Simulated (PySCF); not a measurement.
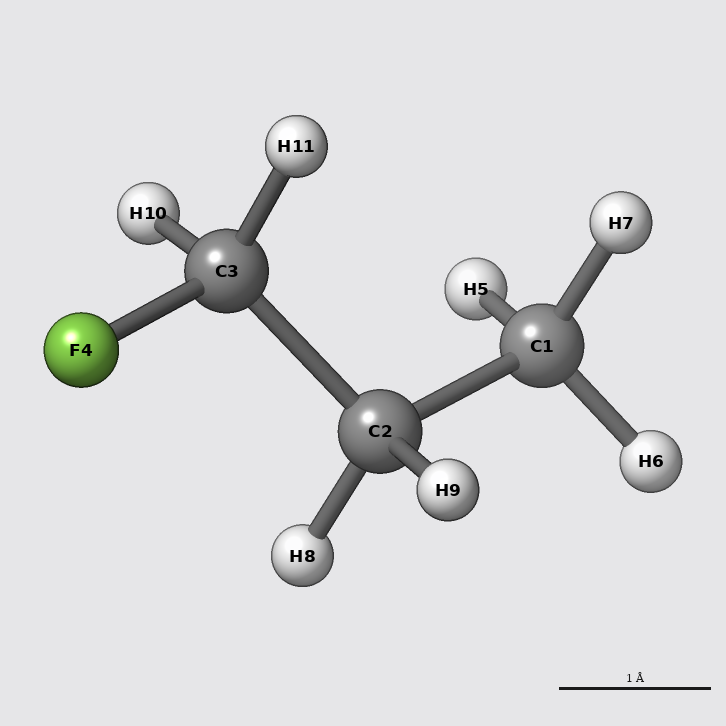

The atoms are numbered. Computed geometry: GFN2-xTB optimisation. No frequency run is at hand to confirm it as a minimum.

**What is the geometry at C3?**

C3 has 4 neighbours (C2 at 1.52, F4 at 1.38, H10 at 1.10, H11 at 1.10 Å); the arrangement is tetrahedral.

**How are the neighbours of atom 2 arranged?**

C2 has 4 neighbours (C1 at 1.52, C3 at 1.52, H8 at 1.09, H9 at 1.09 Å); the arrangement is tetrahedral.

**What is the geometry at C1?**

C1 has 4 neighbours (C2 at 1.52, H5 at 1.09, H6 at 1.09, H7 at 1.09 Å); the arrangement is tetrahedral.

**What is the dihedral angle C1–C2–C3–F4?**

180° in size, that is anti.

Run time: the TDDFT CAM-B3LYP/def2-SVPD run behind this (11 atoms in its input) took 12 s of wall time on one thread (processor not recorded).
